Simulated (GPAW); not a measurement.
## Run report: BH$_{3}$F (charge −1), calculation of the molecule and its ions (part 1 of 2)

The run: calculation of the molecule and its ions of BH$_{3}$F, charge −1, SMILES [BH3-]F. Method and program: HSE03/plane waves, scalar-relativistic datasets (GPAW 26.7.0).

The run did not end well. The geometry comes from this level: GFN2-xTB.

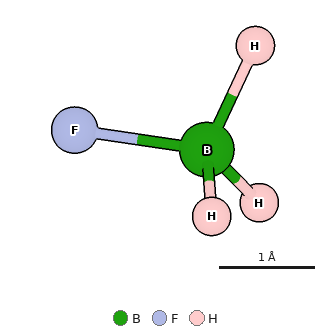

*The input geometry (ball-and-stick view, seen at a tilt).*

**The input (bfh3.py)**
```python
from ase.io import read
from gpaw import GPAW, PW

atoms = read("bfh3.sdf")
atoms.set_cell([11.0, 11.0, 11.0])
atoms.center()

energies = {}
for name, charge, unpaired in [("start", -1, 0), ("oxidised", 0, 1)]:
    atoms.set_initial_magnetic_moments([unpaired / len(atoms)] * len(atoms))
    calculator = GPAW(mode=PW(400),
                      xc="HSE03",
                      charge=charge,
                      occupations={"name": "fermi-dirac", "width": 0.0, "fixmagmom": unpaired > 0},
                      maxiter=100,
                      symmetry="off",
                      txt="-")
    atoms.calc = calculator
    energies[name] = atoms.get_potential_energy()
    print(f'{name:10} {energies[name]:12.5f} eV')

ip = energies["oxidised"] - energies["start"]
print(f"Vertical IP             {ip:.3f} eV")
```

**File bfh3.sdf**
```

     RDKit          3D

  5  4  0  0  0  0  0  0  0  0999 V2000
   -0.0357    0.0293   -0.0339 B   0  0  0  0  0  0  0  0  0  0  0  0
    0.8556   -0.7179    0.8270 F   0  0  0  0  0  0  0  0  0  0  0  0
   -1.0673    0.2642    0.5881 H   0  0  0  0  0  0  0  0  0  0  0  0
   -0.2746   -0.6513   -1.0275 H   0  0  0  0  0  0  0  0  0  0  0  0
    0.5221    1.0757   -0.3536 H   0  0  0  0  0  0  0  0  0  0  0  0
  2  1  1  0
  3  1  1  0
  4  1  1  0
  5  1  1  0
M  CHG  1   1  -1
M  END
$$$$
```

Run on 1 thread of Intel Xeon (Granite Rapids), 12 GiB of memory available, shared host.

Launch command:
```bash
python3 -u bfh3.py | tee bfh3.out
```

**Log**
```
__  _  _
 | _ |_)|_||  |
 |__||  | ||/\| - 26.7.0

units:  Angstrom and eV
cores:  1
OpenMP: False

Versions:
  Python: 3.12.14
  ASE:    3.29.0
  Numpy:  2.5.5
  Scipy:  1.18.1
  Libxc:  7.0.0

        _gpaw.cpython-312-x86_64-linux-gnu.so

Input parameters:
  mode=PW(ecut=400.0),
  charge=-1,
  maxiter=100,
  occupations=Occupations(name='fermi-dirac', width=0.0, fixmagmom=False),
  symmetry=Symmetry(point_group=False, time_reversal=False),
  xc=XC(name='HSE03')

Diagonalizing LCAO Hamiltonian
Converting LCAO to pw mode
        .--------------------------.
       /|                          |
      / |                          |
     /  |                          |
    /   |                          |
   /    |                          |
  /     |                          |
 *      |                          |
 |      |                          |
 |      |                          |
 |      |       H   F              |
 |      |         B                |
 |      |        H                 |
 |      |                          |
 |      .--------------------------.
 |     /                          /
 |    /                          /
 |   /                          /
 |  /                          /
 | /                          /
 |/                          /
 *--------------------------*

Atoms  # Å, Bohr magnetons
|   | symbol |        x |        y |        z |    initial magnetic moments |
|---|--------|----------|----------|----------|-----------------------------|
| 0 |      B | 5.570150 | 5.350400 | 5.566350 | ( 0.0000,  0.0000,  0.0000) |
| 1 |      F | 6.461450 | 4.603200 | 6.427250 | ( 0.0000,  0.0000,  0.0000) |
| 2 |      H | 4.538550 | 5.585300 | 6.188350 | ( 0.0000,  0.0000,  0.0000) |
| 3 |      H | 5.331250 | 4.669800 | 4.572750 | ( 0.0000,  0.0000,  0.0000) |
| 4 |      H | 6.127950 | 6.396800 | 5.246650 | ( 0.0000,  0.0000,  0.0000) |

Unit cell  # Å
| periodic |         x |         y |         z |   lengths |    angles |
|----------|-----------|-----------|-----------|-----------|-----------|
|       no | 11.000000 |  0.000000 |  0.000000 | 11.000000 | 90.000000 |
|       no |  0.000000 | 11.000000 |  0.000000 | 11.000000 | 90.000000 |
|       no |  0.000000 |  0.000000 | 11.000000 | 11.000000 | 90.000000 |

Number of symmetries: 1
Symmetry operations  # r_c * U_cc + t_c -> r_c
|   | kind |            matrix            |
|---|------|------------------------------|
| 0 |  E   |  1, 0, 0,  0, 1, 0,  0, 0, 1 |

BZ-sampling:
  Number of BZ points: 1
  Number of IBZ points: 1

  Monkhorst-Pack size: [1, 1, 1]
  Monkhorst-Pack shift: [0, 0, 0]

K-points  # in reciprocal-cell coordinates
|   |                                coordinates |     weight |
|---|--------------------------------------------|------------|
| 0 | (  0.00000000,   0.00000000,   0.00000000) | 1.00000000 |

Plane wave coefficients: 12056
Cutoff: 400.0 eV

Spin-components: 1 (collinear spins)
Bands:           11
Projectors:      19
Spin-degeneracy: 2
Datatype:        float64

  Storage: CPU
  Wave functions: 2_121_856 bytes (2_121_856 per core)
  Projectors: 5_208_192 bytes (5_208_192 per core)

Parallelization:
  kpt:    1
  domain: 1
  band:   1

Density:
  Valence electrons: 13.0
  Components: 1
  Grid points: [54 54 54]
  Charge: -1.0  # |e|

Potential:
  Grid points: [54 54 54]

species:
  B:
    name:    Boron
    Z:       5.0
    valence: 3
    core:    2
    charge:  0.0  # [|e|]
    file:    B.PBE.gz
    compensation charges:
      type: gauss
      rc: 0.20  # [Å]
      lmax: 2
    cutoffs:
      filter: 1.14  # [Å]
      core: 1.38  # [Å]
    projectors
    | kind |    occ | energy [eV] | rcut [Å] |
    |------|--------|-------------|----------|
    |   2s |  2.000 |      -9.443 |    0.635 |
    |   2p |  1.000 |      -3.606 |    0.635 |
    |    s |        |      17.768 |    0.635 |
    |    p |        |      23.605 |    0.635 |
    |    d |        |       0.000 |    0.635 |

    Using partial waves for B as LCAO basis

  F:
    name:    Fluorine
    Z:       9.0
    valence: 7
    core:    2
    charge:  0.0  # [|e|]
    file:    F.PBE.gz
    compensation charges:
      type: gauss
      rc: 0.20  # [Å]
      lmax: 2
    cutoffs:
      filter: 1.14  # [Å]
      core: 0.74  # [Å]
    projectors
    | kind |    occ | energy [eV] | rcut [Å] |
    |------|--------|-------------|----------|
    |   2s |  2.000 |     -29.898 |    0.635 |
    |   2p |  5.000 |     -11.110 |    0.635 |
    |    s |        |      -2.687 |    0.635 |
    |    p |        |      16.102 |    0.635 |
    |    d |        |       0.000 |    0.635 |

    Using partial waves for F as LCAO basis

  H:
    name:    Hydrogen
    Z:       1.0
    valence: 1
    core:    0
    charge:  0.0  # [|e|]
    file:    H.PBE.gz
    compensation charges:
      type: gauss
      rc: 0.15  # [Å]
      lmax: 2
    cutoffs:
      filter: 0.85  # [Å]
      core: 0.53  # [Å]
    projectors
    | kind |    occ | energy [eV] | rcut [Å] |
    |------|--------|-------------|----------|
    |   1s |  1.000 |      -6.494 |    0.476 |
    |    s |        |      20.717 |    0.476 |
    |    p |        |       0.000 |    0.476 |

    Using partial waves for H as LCAO basis

Reference energy: -3421.040839  # eV

eigensolver:
  PPCG
  Converge bands: occupied
  niter=2

density mixing:
  MSR1-Mixer
  Pratt-step length: 0.05
  Maximum mixing coefficient: 0.75
  Old densities: 10
  SVD Regularization: 0.005
  Good broyden scale: 1.0
  Trust region scale: 1.0
  Backstep threshold: 4.0
  History deletion threshold: 6.0
  Fourier metric: weight=20.0, sigma=0.015

occupation numbers:
  # Zero width

poisson solver:
  ecut: 3200.0  # eV
  # using Gaussian-shaped compensation charge: e^(-alpha r^2)
  alpha: 0.10657677622809002   # bohr^-2
xc functional:
  name: HYB_GGA_XC_HSE03 with 2 nearest neighbor stencil

Initialization done in: 1.402 s

convergence criteria:
- Maximum [total energy] change in last 3 cyles: 0.0005 eV / valence electron
- Maximum integral of absolute [dens]ity change: 0.0001 electrons / valence electron
- Maximum integral of absolute [eigenst]ate change: 4e-08 eV^2 / valence electron
maximum number of iterations: 100

IBZ(<points: 1, symmetries: 1>)
Occupied bands: 7
Transforming wave functions from IBZ to BZ: 0.003 seconds
Distributing wave functions and iFFT-ing to real space: 0.013 seconds
SCF iterations
|iter     |     time |      energy | eigst |  dens |
|---------|----------|-------------|-------|-------|
|iter:   1| 00:00:02 | -120.740157 | +0.26 |       |
|iter:   2| 00:00:05 |  -29.397054 | -0.30 | -0.75 |
|iter:   3| 00:00:07 |  -29.502069 | -1.50 | -0.86 |
|iter:   4| 00:00:09 |  -29.091446 | -1.37 | -0.90 |
|iter:   5| 00:00:12 |  -29.105601 | -1.40 | -1.22 |
|iter:   6| 00:00:14 |  -29.093581 | -3.12 | -1.50 |
|iter:   7| 00:00:16 |  -29.038501 | -1.66 | -1.53 |
|iter:   8| 00:00:18 |  -29.043485 | -3.16 | -1.77 |
|iter:   9| 00:00:21 |  -29.045064 | -3.25 | -2.12 |
|iter:  10| 00:00:23 |  -29.042471c| -3.30 | -2.12 |
|iter:  11| 00:00:25 |  -29.042329c| -3.68 | -2.56 |
|iter:  12| 00:00:28 |  -29.042396c| -4.91 | -3.14 |
|iter:  13| 00:00:30 |  -29.042386c| -5.85 | -3.32 |
|iter:  14| 00:00:32 |  -29.042386c| -6.64 | -3.91 |
|iter:  15| 00:00:35 |  -29.042385c| -6.89 | -4.27c|
|iter:  16| 00:00:37 |  -29.042385c| -8.26c| -4.96c|

Converged in 16 steps
SCF loop duration: 35.770 s (2.236 s/step)
Energy contributions relative to reference atoms: (reference = -3421.040839)

Energy contributions:
  Kinetic:          16.468669
  Coulomb:         -12.599714
  Zero:              0.183467
  External:          0.000000
  Xc:               64.390246
  Entropy:           0.000000
  Spinorbit:         0.000000
  Hybrid_Xc_Cc:       -55.879357
  Hybrid_Xc_Vc:        -3.320511
  Hybrid_Xc_Vv:       -38.285186
  ----------------------------
  Free energy:     -29.042385
  Extrapolated:    -29.042385

dipole moment: (-5.744285, -5.204120, -5.733487)  # |e|*Ang

Fermi level: 0.542
Eigenvalues  # (at kpt = [0.000, 0.000, 0.000])
| band index |      eig [eV] | occ [0-2] |
|------------|---------------|-----------|
|          0 |       -25.293 |     2.000 |
|          1 |        -7.899 |     2.000 |
|          2 |        -4.889 |     2.000 |
|          3 |        -4.887 |     2.000 |
|          4 |        -4.724 |     2.000 |
|          5 |        -1.285 |     2.000 |
|          6 |        -1.278 |     2.000 |
|          7 |         2.362 |     0.000 |
|          8 |         3.599 |     0.000 |
|          9 |         3.602 |     0.000 |
|         10 |         3.662 |     0.000 |

Gap: 3.639 eV
Transition (v -> c):
  (s=0, k=0, n=6, [0.00, 0.00, 0.00]) -> (s=0, k=0, n=7, [0.00, 0.00, 0.00])
No difference between direct/indirect transitions
vacuum-level: 2.253  # V
start         -29.04238 eV
  __  _  _
 | _ |_)|_||  |
 |__||  | ||/\| - 26.7.0

units:  Angstrom and eV
cores:  1
OpenMP: False

Versions:
  Python: 3.12.14
  ASE:    3.29.0
  Numpy:  2.5.5
  Scipy:  1.18.1
  Libxc:  7.0.0

        _gpaw.cpython-312-x86_64-linux-gnu.so

Input parameters:
  mode=PW(ecut=400.0),
  charge=0.0,
  maxiter=100,
  occupations=Occupations(name='fermi-dirac', width=0.0, fixmagmom=True),
  symmetry=Symmetry(point_group=False, time_reversal=False),
  xc=XC(name='HSE03')
```

Timing: the GPAW run behind this (5 atoms in its input) lasted 8.5 min of wall time on one thread of Intel Xeon 6975P-C (Granite Rapids). The machine was shared, so the time is rough.
